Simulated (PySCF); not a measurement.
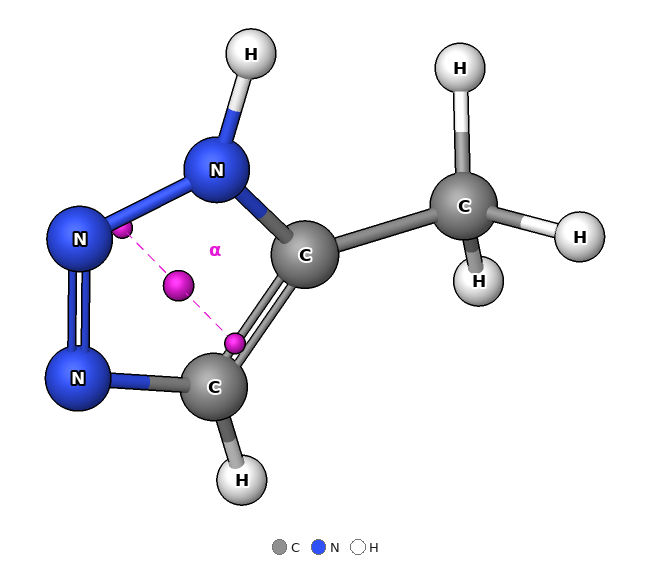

The small points mark where nucleus-independent chemical shifts (NICS) were computed: at the centre of each lettered ring and 1 Å above and below it. Geometry: a distorted geometry made from a computed GFN2-xTB structure, not a minimum. Method: GIAO PBE0/pcSseg-1 NMR shielding, non-relativistic, gas phase (PySCF 2.14.0).

Give NICS(0), NICS(1) and the out-of-plane component NICS(1)zz for each ring (means of the two sides).

```tsv
ring	members	NICS(0)	NICS(1)	NICS(1)zz
α	C2N3	−12.9	−13.0	−33.7
```

Values in ppm.

**What do the values say about the ring currents?**

Ring α: diatropic, as in an aromatic ring. NICS is one index among several.

Run time: the PBE0/pcSseg-1 NMR shielding run behind this (11 atoms in its input) took 40 s (wall time) on one thread (processor not recorded).
